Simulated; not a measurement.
## Run report: GaNH₄Cl₂, molecular dynamics (part 1 of 5)

The run: molecular dynamics of GaNH₄Cl₂. Method and program: RKS PBE0-D4/def2-SVP.

It belongs to a series of runs on one base structure; here: dynamics from the highest image of the converged band.

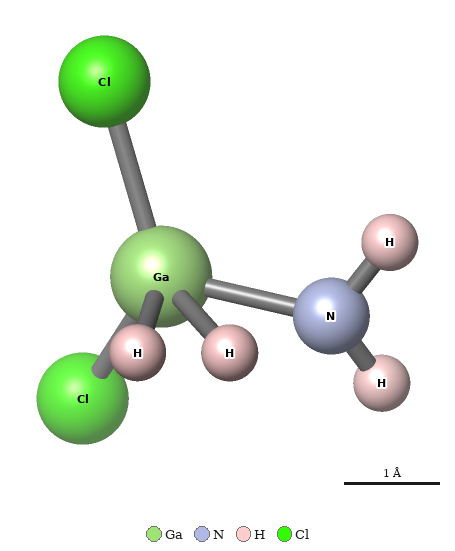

Fig. 1: The input geometry (ball-and-stick view, seen at a tilt). Sticks mark near contacts.

Results in brief

| quantity | value |
| --- | --- |
| outcome | finished |
| mean temperature over the second half | 846 K |
| trajectory | 200 steps, 100 fs |
| ensemble | nve |
| temperature in the input | 100.0 K |
| time step | 0.5 fs |
| potential energy (last step) | −78948.8048 eV |
| mean-field energy (last step) | −78948.6668 eV |
| largest force (length of the vector) (last step) | 1.126 eV/Å |
| hardware | 2 threads of Arm Neoverse V1, 24 GiB of memory available, shared host |
| wall time | 8.8 min (CPU time 17 min) |
| peak memory | 0.24 GiB |

Notes

So short a trajectory is not equilibrated.

The input
```yaml
crystal:
  periodic: [false, false, false]
  atoms:
    - { symbol: Ga, position_ang: [-0.091863, 0.261837, 0.139519] }
    - { symbol: "N", position_ang: [-0.095491, 0.091193, 2.06187] }
    - { symbol: H, position_ang: [-0.858751, -0.416562, 2.507277] }
    - { symbol: H, position_ang: [0.782467, -0.14158, 2.524862] }
    - { symbol: Cl, position_ang: [1.824098, 0.174833, -0.818203] }
    - { symbol: Cl, position_ang: [-1.862483, -0.39044, -0.875663] }
    - { symbol: H, position_ang: [-0.367719, 1.988874, 0.736312] }
    - { symbol: H, position_ang: [-0.300959, 1.445446, 1.549326] }
basis:
  gaussian: { orbitals: def2-SVP }
hamiltonian:
  xc: pbe0
  dispersion: d4
md:
  timestep: 0.5
  n_steps: 200
  ensemble: nve
  temperature: 100.0
  initial_velocities: maxwell_boltzmann
  seed: 6533
```

Run as:
```bash
dft run input.yaml --threads 2 --pin off --max-ram 3072MiB --backend cpu --events-out ev --progress --plain --runs-dir out
```

What the program printed
```
Engine: dft, aarch64-unknown-linux-gnu
Functional definition: PBE0
  parameter a = 0.25
  parameter kappa = 0.804
  parameter beta = 0.06672455060314922
  exchange = (1 - a)*pbe_x(kappa = kappa, mu = beta*pi^2/3) + a*exact_x
  correlation = pbe_c(beta = beta)
1048 factors; integrals over basis functions are off by at most 4.7e-4 eV
mean field evaluation 1: about -78942.6699 eV, gradient 5.3e1 eV
mean field evaluation 2: about -78931.7953 eV, gradient 8.5e1 eV
mean field evaluation 4: about -78948.0654 eV, gradient 3.8e0 eV
mean field evaluation 8: about -78948.1059 eV, gradient 3.4e-2 eV
mean field -78948.10585732 eV, -2901.2893773084 hartree, gradient 7.1e-5 eV, S^2 0.000000; 0 other end points of the search recorded, 0 dependent functions left out
the calculation of the forces begins
reference -78948.10588474 eV, -2901.2893783159 hartree; 38, 38 occupied and 64, 64 virtual orbitals, 1048 factors
md step     0: t =     0.00 fs  T =   100.0 K  F+E_penalty+E_count = -78948.28188712 eV  E_kin = 0.077556 eV  conserved = -78948.20433112 eV  (25 SCF iters)
these checks for a lower state are left out or cut short: starts, cluster_reference, orbital_swaps, neighbouring_geometries, increment
1048 factors; integrals over basis functions are off by at most 4.7e-4 eV
mean field evaluation 16: about -78948.0889 eV, gradient 6.4e-1 eV
mean field -78948.10339887 eV, -2901.2892869622 hartree, gradient 1.0e-5 eV, S^2 0.000000; 0 other end points of the search recorded, 0 dependent functions left out
the calculation of the forces begins
reference -78948.10342627 eV, -2901.2892879690 hartree; 38, 38 occupied and 64, 64 virtual orbitals, 1048 factors
md step     1: t =     0.50 fs  T =    97.1 K  F+E_penalty+E_count = -78948.27957426 eV  E_kin = 0.075293 eV  conserved = -78948.20428077 eV  (25 SCF iters)
[... from here on the SCF iterations and repeated set-up lines of each step are left out, up to the last step ...]
md step     2: t =     1.00 fs  T =    89.1 K  F+E_penalty+E_count = -78948.27324882 eV  E_kin = 0.069133 eV  conserved = -78948.20411614 eV  (25 SCF iters)
md step     3: t =     1.50 fs  T =    79.4 K  F+E_penalty+E_count = -78948.26550813 eV  E_kin = 0.061600 eV  conserved = -78948.20390796 eV  (25 SCF iters)
md step     4: t =     2.00 fs  T =    72.0 K  F+E_penalty+E_count = -78948.25958349 eV  E_kin = 0.055824 eV  conserved = -78948.20375933 eV  (25 SCF iters)
md step     5: t =     2.50 fs  T =    69.7 K  F+E_penalty+E_count = -78948.25777623 eV  E_kin = 0.054033 eV  conserved = -78948.20374302 eV  (25 SCF iters)
md step     6: t =     3.00 fs  T =    72.9 K  F+E_penalty+E_count = -78948.26035726 eV  E_kin = 0.056503 eV  conserved = -78948.20385381 eV  (24 SCF iters)
md step     7: t =     3.50 fs  T =    79.5 K  F+E_penalty+E_count = -78948.26564184 eV  E_kin = 0.061628 eV  conserved = -78948.20401387 eV  (25 SCF iters)
md step     8: t =     4.00 fs  T =    86.4 K  F+E_penalty+E_count = -78948.27115922 eV  E_kin = 0.067032 eV  conserved = -78948.20412743 eV  (25 SCF iters)
md step     9: t =     4.50 fs  T =    91.5 K  F+E_penalty+E_count = -78948.27511668 eV  E_kin = 0.070980 eV  conserved = -78948.20413701 eV  (25 SCF iters)
md step    10: t =     5.00 fs  T =    94.5 K  F+E_penalty+E_count = -78948.27730963 eV  E_kin = 0.073265 eV  conserved = -78948.20404470 eV  (25 SCF iters)
md step    11: t =     5.50 fs  T =    97.0 K  F+E_penalty+E_count = -78948.27912988 eV  E_kin = 0.075232 eV  conserved = -78948.20389773 eV  (25 SCF iters)
md step    12: t =     6.00 fs  T =   102.0 K  F+E_penalty+E_count = -78948.28285685 eV  E_kin = 0.079096 eV  conserved = -78948.20376073 eV  (26 SCF iters)
md step    13: t =     6.50 fs  T =   112.1 K  F+E_penalty+E_count = -78948.29065530 eV  E_kin = 0.086966 eV  conserved = -78948.20368976 eV  (26 SCF iters)
md step    14: t =     7.00 fs  T =   128.9 K  F+E_penalty+E_count = -78948.30369104 eV  E_kin = 0.099977 eV  conserved = -78948.20371450 eV  (26 SCF iters)
md step    15: t =     7.50 fs  T =   151.9 K  F+E_penalty+E_count = -78948.32165259 eV  E_kin = 0.117822 eV  conserved = -78948.20383075 eV  (31 SCF iters)
md step    16: t =     8.00 fs  T =   179.0 K  F+E_penalty+E_count = -78948.34281244 eV  E_kin = 0.138811 eV  conserved = -78948.20400134 eV  (31 SCF iters)
md step    17: t =     8.50 fs  T =   206.9 K  F+E_penalty+E_count = -78948.36461213 eV  E_kin = 0.160446 eV  conserved = -78948.20416594 eV  (31 SCF iters)
md step    18: t =     9.00 fs  T =   232.5 K  F+E_penalty+E_count = -78948.38460964 eV  E_kin = 0.180351 eV  conserved = -78948.20425876 eV  (27 SCF iters)
md step    19: t =     9.50 fs  T =   254.3 K  F+E_penalty+E_count = -78948.40149561 eV  E_kin = 0.197260 eV  conserved = -78948.20423512 eV  (31 SCF iters)
md step    20: t =    10.00 fs  T =   272.9 K  F+E_penalty+E_count = -78948.41576739 eV  E_kin = 0.211670 eV  conserved = -78948.20409726 eV  (31 SCF iters)
md step    21: t =    10.50 fs  T =   291.1 K  F+E_penalty+E_count = -78948.42965202 eV  E_kin = 0.225744 eV  conserved = -78948.20390846 eV  (31 SCF iters)
md step    22: t =    11.00 fs  T =   312.5 K  F+E_penalty+E_count = -78948.44610347 eV  E_kin = 0.242332 eV  conserved = -78948.20377148 eV  (31 SCF iters)
md step    23: t =    11.50 fs  T =   339.7 K  F+E_penalty+E_count = -78948.46723194 eV  E_kin = 0.263461 eV  conserved = -78948.20377063 eV  (26 SCF iters, 3 dispersion substeps)
md step    24: t =    12.00 fs  T =   372.8 K  F+E_penalty+E_count = -78948.49303771 eV  E_kin = 0.289123 eV  conserved = -78948.20391462 eV  (26 SCF iters, 3 dispersion substeps)
md step    25: t =    12.50 fs  T =   409.0 K  F+E_penalty+E_count = -78948.52129361 eV  E_kin = 0.317167 eV  conserved = -78948.20412667 eV  (26 SCF iters, 3 dispersion substeps)
md step    26: t =    13.00 fs  T =   444.1 K  F+E_penalty+E_count = -78948.54870253 eV  E_kin = 0.344406 eV  conserved = -78948.20429642 eV  (30 SCF iters, 3 dispersion substeps)
md step    27: t =    13.50 fs  T =   474.8 K  F+E_penalty+E_count = -78948.57258165 eV  E_kin = 0.368236 eV  conserved = -78948.20434571 eV  (30 SCF iters, 3 dispersion substeps)
md step    28: t =    14.00 fs  T =   500.0 K  F+E_penalty+E_count = -78948.59207179 eV  E_kin = 0.387805 eV  conserved = -78948.20426655 eV  (30 SCF iters, 3 dispersion substeps)
md step    29: t =    14.50 fs  T =   521.2 K  F+E_penalty+E_count = -78948.60830508 eV  E_kin = 0.404195 eV  conserved = -78948.20411006 eV  (30 SCF iters, 3 dispersion substeps)
md step    30: t =    15.00 fs  T =   541.1 K  F+E_penalty+E_count = -78948.62364432 eV  E_kin = 0.419691 eV  conserved = -78948.20395366 eV  (30 SCF iters, 3 dispersion substeps)
md step    31: t =    15.50 fs  T =   563.0 K  F+E_penalty+E_count = -78948.64049495 eV  E_kin = 0.436630 eV  conserved = -78948.20386535 eV  (25 SCF iters, 3 dispersion substeps)
md step    32: t =    16.00 fs  T =   588.4 K  F+E_penalty+E_count = -78948.66024141 eV  E_kin = 0.456362 eV  conserved = -78948.20387990 eV  (25 SCF iters, 3 dispersion substeps)
md step    33: t =    16.50 fs  T =   617.2 K  F+E_penalty+E_count = -78948.68269452 eV  E_kin = 0.478706 eV  conserved = -78948.20398875 eV  (25 SCF iters, 3 dispersion substeps)
md step    34: t =    17.00 fs  T =   647.4 K  F+E_penalty+E_count = -78948.70621242 eV  E_kin = 0.502067 eV  conserved = -78948.20414544 eV  (25 SCF iters, 3 dispersion substeps)
md step    35: t =    17.50 fs  T =   675.8 K  F+E_penalty+E_count = -78948.72841457 eV  E_kin = 0.524129 eV  conserved = -78948.20428558 eV  (31 SCF iters, 3 dispersion substeps)
md step    36: t =    18.00 fs  T =   699.9 K  F+E_penalty+E_count = -78948.74718196 eV  E_kin = 0.542828 eV  conserved = -78948.20435381 eV  (31 SCF iters, 3 dispersion substeps)
md step    37: t =    18.50 fs  T =   718.4 K  F+E_penalty+E_count = -78948.76151644 eV  E_kin = 0.557190 eV  conserved = -78948.20432667 eV  (27 SCF iters, 3 dispersion substeps)
md step    38: t =    19.00 fs  T =   732.0 K  F+E_penalty+E_count = -78948.77189957 eV  E_kin = 0.567679 eV  conserved = -78948.20422021 eV  (31 SCF iters, 3 dispersion substeps)
md step    39: t =    19.50 fs  T =   742.6 K  F+E_penalty+E_count = -78948.78002956 eV  E_kin = 0.575948 eV  conserved = -78948.20408187 eV  (25 SCF iters, 3 dispersion substeps)
md step    40: t =    20.00 fs  T =   753.1 K  F+E_penalty+E_count = -78948.78806822 eV  E_kin = 0.584095 eV  conserved = -78948.20397311 eV  (25 SCF iters, 3 dispersion substeps)
md step    41: t =    20.50 fs  T =   765.6 K  F+E_penalty+E_count = -78948.79767885 eV  E_kin = 0.593733 eV  conserved = -78948.20394624 eV  (25 SCF iters, 3 dispersion substeps)
md step    42: t =    21.00 fs  T =   780.4 K  F+E_penalty+E_count = -78948.80922792 eV  E_kin = 0.605210 eV  conserved = -78948.20401749 eV  (25 SCF iters, 3 dispersion substeps)
md step    43: t =    21.50 fs  T =   796.1 K  F+E_penalty+E_count = -78948.82156309 eV  E_kin = 0.617413 eV  conserved = -78948.20414998 eV  (25 SCF iters, 3 dispersion substeps)
md step    44: t =    22.00 fs  T =   810.1 K  F+E_penalty+E_count = -78948.83258392 eV  E_kin = 0.628311 eV  conserved = -78948.20427269 eV  (25 SCF iters, 3 dispersion substeps)
md step    45: t =    22.50 fs  T =   820.1 K  F+E_penalty+E_count = -78948.84032436 eV  E_kin = 0.636001 eV  conserved = -78948.20432373 eV  (24 SCF iters, 3 dispersion substeps)
md step    46: t =    23.00 fs  T =   824.7 K  F+E_penalty+E_count = -78948.84390361 eV  E_kin = 0.639618 eV  conserved = -78948.20428539 eV  (25 SCF iters, 3 dispersion substeps)
md step    47: t =    23.50 fs  T =   824.7 K  F+E_penalty+E_count = -78948.84382095 eV  E_kin = 0.639634 eV  conserved = -78948.20418676 eV  (25 SCF iters, 3 dispersion substeps)
md step    48: t =    24.00 fs  T =   821.9 K  F+E_penalty+E_count = -78948.84154624 eV  E_kin = 0.637470 eV  conserved = -78948.20407600 eV  (25 SCF iters, 3 dispersion substeps)
md step    49: t =    24.50 fs  T =   818.5 K  F+E_penalty+E_count = -78948.83878447 eV  E_kin = 0.634793 eV  conserved = -78948.20399182 eV  (25 SCF iters, 3 dispersion substeps)
md step    50: t =    25.00 fs  T =   816.1 K  F+E_penalty+E_count = -78948.83686518 eV  E_kin = 0.632916 eV  conserved = -78948.20394892 eV  (25 SCF iters, 3 dispersion substeps)
md step    51: t =    25.50 fs  T =   815.6 K  F+E_penalty+E_count = -78948.83648549 eV  E_kin = 0.632540 eV  conserved = -78948.20394539 eV  (25 SCF iters, 3 dispersion substeps)
md step    52: t =    26.00 fs  T =   817.1 K  F+E_penalty+E_count = -78948.83770440 eV  E_kin = 0.633724 eV  conserved = -78948.20397995 eV  (25 SCF iters, 3 dispersion substeps)
md step    53: t =    26.50 fs  T =   819.9 K  F+E_penalty+E_count = -78948.83994819 eV  E_kin = 0.635890 eV  conserved = -78948.20405806 eV  (25 SCF iters, 3 dispersion substeps)
md step    54: t =    27.00 fs  T =   822.4 K  F+E_penalty+E_count = -78948.84197356 eV  E_kin = 0.637806 eV  conserved = -78948.20416788 eV  (25 SCF iters, 3 dispersion substeps)
md step    55: t =    27.50 fs  T =   822.4 K  F+E_penalty+E_count = -78948.84209206 eV  E_kin = 0.637831 eV  conserved = -78948.20426097 eV  (25 SCF iters, 3 dispersion substeps)
md step    56: t =    28.00 fs  T =   818.3 K  F+E_penalty+E_count = -78948.83893135 eV  E_kin = 0.634663 eV  conserved = -78948.20426797 eV  (25 SCF iters, 3 dispersion substeps)
md step    57: t =    28.50 fs  T =   810.1 K  F+E_penalty+E_count = -78948.83247079 eV  E_kin = 0.628319 eV  conserved = -78948.20415196 eV  (25 SCF iters, 3 dispersion substeps)
md step    58: t =    29.00 fs  T =   800.2 K  F+E_penalty+E_count = -78948.82453775 eV  E_kin = 0.620579 eV  conserved = -78948.20395885 eV  (25 SCF iters, 3 dispersion substeps)
md step    59: t =    29.50 fs  T =   792.1 K  F+E_penalty+E_count = -78948.81809128 eV  E_kin = 0.614293 eV  conserved = -78948.20379872 eV  (27 SCF iters, 3 dispersion substeps)
md step    60: t =    30.00 fs  T =   788.8 K  F+E_penalty+E_count = -78948.81556261 eV  E_kin = 0.611792 eV  conserved = -78948.20377088 eV  (25 SCF iters, 3 dispersion substeps)
md step    61: t =    30.50 fs  T =   791.0 K  F+E_penalty+E_count = -78948.81736472 eV  E_kin = 0.613472 eV  conserved = -78948.20389238 eV  (25 SCF iters, 3 dispersion substeps)
md step    62: t =    31.00 fs  T =   796.2 K  F+E_penalty+E_count = -78948.82162851 eV  E_kin = 0.617538 eV  conserved = -78948.20409040 eV  (29 SCF iters, 3 dispersion substeps)
md step    63: t =    31.50 fs  T =   800.8 K  F+E_penalty+E_count = -78948.82528967 eV  E_kin = 0.621032 eV  conserved = -78948.20425746 eV  (29 SCF iters, 3 dispersion substeps)
md step    64: t =    32.00 fs  T =   801.3 K  F+E_penalty+E_count = -78948.82573185 eV  E_kin = 0.621418 eV  conserved = -78948.20431369 eV  (29 SCF iters, 3 dispersion substeps)
md step    65: t =    32.50 fs  T =   796.6 K  F+E_penalty+E_count = -78948.82203941 eV  E_kin = 0.617802 eV  conserved = -78948.20423765 eV  (30 SCF iters, 3 dispersion substeps)
md step    66: t =    33.00 fs  T =   788.2 K  F+E_penalty+E_count = -78948.81536348 eV  E_kin = 0.611299 eV  conserved = -78948.20406426 eV  (29 SCF iters, 3 dispersion substeps)
md step    67: t =    33.50 fs  T =   779.5 K  F+E_penalty+E_count = -78948.80839188 eV  E_kin = 0.604524 eV  conserved = -78948.20386794 eV  (29 SCF iters, 3 dispersion substeps)
md step    68: t =    34.00 fs  T =   774.2 K  F+E_penalty+E_count = -78948.80417034 eV  E_kin = 0.600430 eV  conserved = -78948.20374023 eV  (23 SCF iters, 3 dispersion substeps)
md step    69: t =    34.50 fs  T =   774.8 K  F+E_penalty+E_count = -78948.80468162 eV  E_kin = 0.600935 eV  conserved = -78948.20374709 eV  (22 SCF iters, 3 dispersion substeps)
md step    70: t =    35.00 fs  T =   781.3 K  F+E_penalty+E_count = -78948.80981472 eV  E_kin = 0.605922 eV  conserved = -78948.20389288 eV  (29 SCF iters, 3 dispersion substeps)
md step    71: t =    35.50 fs  T =   790.7 K  F+E_penalty+E_count = -78948.81731728 eV  E_kin = 0.613210 eV  conserved = -78948.20410758 eV  (29 SCF iters, 3 dispersion substeps)
md step    72: t =    36.00 fs  T =   798.9 K  F+E_penalty+E_count = -78948.82388014 eV  E_kin = 0.619596 eV  conserved = -78948.20428395 eV  (29 SCF iters, 3 dispersion substeps)
md step    73: t =    36.50 fs  T =   802.6 K  F+E_penalty+E_count = -78948.82680465 eV  E_kin = 0.622473 eV  conserved = -78948.20433199 eV  (30 SCF iters, 3 dispersion substeps)
md step    74: t =    37.00 fs  T =   800.9 K  F+E_penalty+E_count = -78948.82539070 eV  E_kin = 0.621167 eV  conserved = -78948.20422385 eV  (30 SCF iters, 3 dispersion substeps)
md step    75: t =    37.50 fs  T =   796.0 K  F+E_penalty+E_count = -78948.82136373 eV  E_kin = 0.617357 eV  conserved = -78948.20400631 eV  (30 SCF iters, 3 dispersion substeps)
md step    76: t =    38.00 fs  T =   792.1 K  F+E_penalty+E_count = -78948.81812308 eV  E_kin = 0.614337 eV  conserved = -78948.20378627 eV  (30 SCF iters, 3 dispersion substeps)
md step    77: t =    38.50 fs  T =   793.5 K  F+E_penalty+E_count = -78948.81906807 eV  E_kin = 0.615384 eV  conserved = -78948.20368409 eV  (29 SCF iters, 3 dispersion substeps)
md step    78: t =    39.00 fs  T =   802.0 K  F+E_penalty+E_count = -78948.82575306 eV  E_kin = 0.621988 eV  conserved = -78948.20376531 eV  (29 SCF iters, 3 dispersion substeps)
md step    79: t =    39.50 fs  T =   816.1 K  F+E_penalty+E_count = -78948.83691185 eV  E_kin = 0.632921 eV  conserved = -78948.20399071 eV  (26 SCF iters, 3 dispersion substeps)
md step    80: t =    40.00 fs  T =   831.4 K  F+E_penalty+E_count = -78948.84906992 eV  E_kin = 0.644837 eV  conserved = -78948.20423276 eV  (29 SCF iters, 3 dispersion substeps)
md step    81: t =    40.50 fs  T =   843.4 K  F+E_penalty+E_count = -78948.85848733 eV  E_kin = 0.654133 eV  conserved = -78948.20435448 eV  (29 SCF iters, 3 dispersion substeps)
md step    82: t =    41.00 fs  T =   849.6 K  F+E_penalty+E_count = -78948.86324417 eV  E_kin = 0.658948 eV  conserved = -78948.20429581 eV  (29 SCF iters, 3 dispersion substeps)
md step    83: t =    41.50 fs  T =   851.1 K  F+E_penalty+E_count = -78948.86416261 eV  E_kin = 0.660054 eV  conserved = -78948.20410895 eV  (29 SCF iters, 3 dispersion substeps)
md step    84: t =    42.00 fs  T =   851.2 K  F+E_penalty+E_count = -78948.86404655 eV  E_kin = 0.660132 eV  conserved = -78948.20391440 eV  (28 SCF iters, 3 dispersion substeps)
md step    85: t =    42.50 fs  T =   853.6 K  F+E_penalty+E_count = -78948.86586055 eV  E_kin = 0.662041 eV  conserved = -78948.20381911 eV  (29 SCF iters, 3 dispersion substeps)
md step    86: t =    43.00 fs  T =   860.3 K  F+E_penalty+E_count = -78948.87109553 eV  E_kin = 0.667242 eV  conserved = -78948.20385330 eV  (29 SCF iters, 3 dispersion substeps)
md step    87: t =    43.50 fs  T =   870.7 K  F+E_penalty+E_count = -78948.87926914 eV  E_kin = 0.675296 eV  conserved = -78948.20397336 eV  (29 SCF iters, 3 dispersion substeps)
md step    88: t =    44.00 fs  T =   882.5 K  F+E_penalty+E_count = -78948.88855636 eV  E_kin = 0.684447 eV  conserved = -78948.20410899 eV  (29 SCF iters, 3 dispersion substeps)
md step    89: t =    44.50 fs  T =   893.1 K  F+E_penalty+E_count = -78948.89685362 eV  E_kin = 0.692645 eV  conserved = -78948.20420891 eV  (30 SCF iters, 3 dispersion substeps)
md step    90: t =    45.00 fs  T =   900.5 K  F+E_penalty+E_count = -78948.90260612 eV  E_kin = 0.698357 eV  conserved = -78948.20424960 eV  (30 SCF iters, 3 dispersion substeps)
md step    91: t =    45.50 fs  T =   903.8 K  F+E_penalty+E_count = -78948.90520861 eV  E_kin = 0.700983 eV  conserved = -78948.20422573 eV  (29 SCF iters, 3 dispersion substeps)
md step    92: t =    46.00 fs  T =   903.8 K  F+E_penalty+E_count = -78948.90509590 eV  E_kin = 0.700952 eV  conserved = -78948.20414389 eV  (29 SCF iters, 3 dispersion substeps)
md step    93: t =    46.50 fs  T =   902.0 K  F+E_penalty+E_count = -78948.90360635 eV  E_kin = 0.699576 eV  conserved = -78948.20402992 eV  (29 SCF iters, 3 dispersion substeps)
md step    94: t =    47.00 fs  T =   900.8 K  F+E_penalty+E_count = -78948.90253930 eV  E_kin = 0.698607 eV  conserved = -78948.20393259 eV  (29 SCF iters, 3 dispersion substeps)
md step    95: t =    47.50 fs  T =   901.9 K  F+E_penalty+E_count = -78948.90338771 eV  E_kin = 0.699484 eV  conserved = -78948.20390420 eV  (30 SCF iters, 3 dispersion substeps)
md step    96: t =    48.00 fs  T =   905.9 K  F+E_penalty+E_count = -78948.90655850 eV  E_kin = 0.702596 eV  conserved = -78948.20396245 eV  (29 SCF iters, 3 dispersion substeps)
md step    97: t =    48.50 fs  T =   911.7 K  F+E_penalty+E_count = -78948.91112954 eV  E_kin = 0.707059 eV  conserved = -78948.20407040 eV  (26 SCF iters, 3 dispersion substeps)
md step    98: t =    49.00 fs  T =   917.1 K  F+E_penalty+E_count = -78948.91540376 eV  E_kin = 0.711239 eV  conserved = -78948.20416476 eV  (28 SCF iters, 3 dispersion substeps)
md step    99: t =    49.50 fs  T =   920.2 K  F+E_penalty+E_count = -78948.91786083 eV  E_kin = 0.713659 eV  conserved = -78948.20420180 eV  (28 SCF iters, 3 dispersion substeps)
md step   100: t =    50.00 fs  T =   920.2 K  F+E_penalty+E_count = -78948.91782778 eV  E_kin = 0.713649 eV  conserved = -78948.20417835 eV  (28 SCF iters, 3 dispersion substeps)
md step   101: t =    50.50 fs  T =   917.3 K  F+E_penalty+E_count = -78948.91556787 eV  E_kin = 0.711453 eV  conserved = -78948.20411438 eV  (29 SCF iters, 3 dispersion substeps)
md step   102: t =    51.00 fs  T =   912.9 K  F+E_penalty+E_count = -78948.91200805 eV  E_kin = 0.707975 eV  conserved = -78948.20403314 eV  (28 SCF iters, 3 dispersion substeps)
```
